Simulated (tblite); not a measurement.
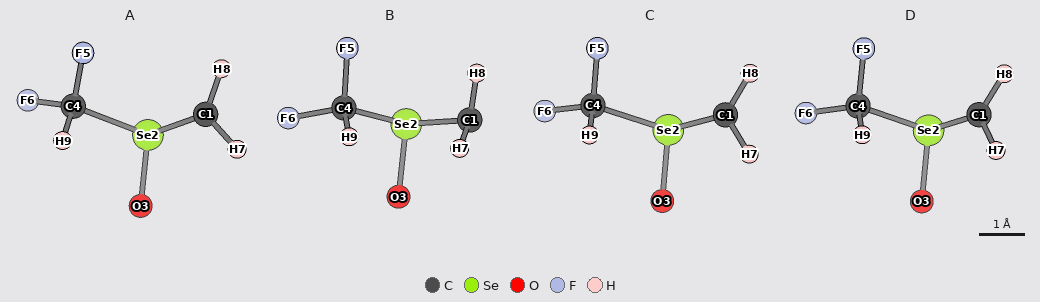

4 geometries from one relaxation of C₂H₃F₂OSe (multiplicity 2), in shuffled order. The picture is a ball-and-stick view, seen at a tilt.

Method: GFN2-xTB geometry optimisation, gas phase (tblite 0.8.0). 

### Put them in the order of the run, from the start to the converged end.

B, D, C, A. They are steps 0, 13, 27, 78, at +90.5 kJ/mol, +13.7 kJ/mol, +2.51 kJ/mol relative to the last. After 78 geometry steps the energy has fallen by 90.5 kJ/mol. H7 moves most after the best rigid fit: 0.93 Å. By element the largest moves are H 0.93 Å, F 0.48 Å, Se 0.39 Å, C 0.26 Å, O 0.26 Å. Near-neighbour distances that change, for instance: Se2–C4 1.955 → 2.078 Å, C1–Se2 1.947 → 1.843 Å, C4–F5 1.393 → 1.333 Å, Se2–O3 1.644 → 1.591 Å. Among the angles between lasting bonds that change: C1–Se2–O3 91.4° → 106.5°, O3–Se2–C4 90.6° → 101.5°, H7–C1–H8 109.7° → 117.9°. Among other motions, groups turn about Se2–C4 by about 20°.

Run time: the GFN2-xTB geometry optimisation behind this (9 atoms in its input) took 0.27 s of wall time on one thread of Arm Neoverse V2, with a peak memory of 0.18 GiB. The host was shared, so the time is rough.
